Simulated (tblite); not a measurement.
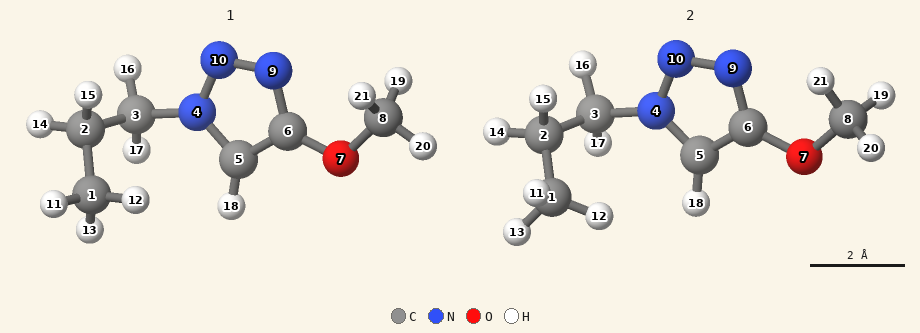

Two geometries of C6H11N3O, drawn at one scale. One is the start of a relaxation, the other its converged end. Style: ball-and-stick. Shown at a tilt.

Computed with GFN2-xTB geometry optimisation, gas phase (tblite 0.8.0). 

Which one is relaxed?

Structure 1 is the relaxed one. Over 104 geometry steps the energy falls by 62.8 kJ/mol. The largest move after the best rigid fit is that of H13, 0.78 Å. Largest moves by element: H 0.78 Å, C 0.17 Å, N 0.13 Å, O 0.11 Å. Among the contacts that change: C6–O7 1.405 → 1.343 Å, C1–H13 1.136 → 1.088 Å, N9–N10 1.330 → 1.288 Å, C1–H11 1.128 → 1.087 Å. Among the angles between lasting bonds that change: H11–C1–H13 102.0° → 108.4°, C3–C2–H14 113.6° → 108.0°, C2–C1–H12 116.3° → 110.8°. Among other motions, torsion angles change about C1–C2 by about 45°, O7–C8 by about 35°.

Cost: the GFN2-xTB geometry optimisation behind this (21 atoms in its input) took 0.72 s of wall time on one thread of Arm Neoverse V2, with a peak memory of 0.18 GiB. The host was shared with other jobs.
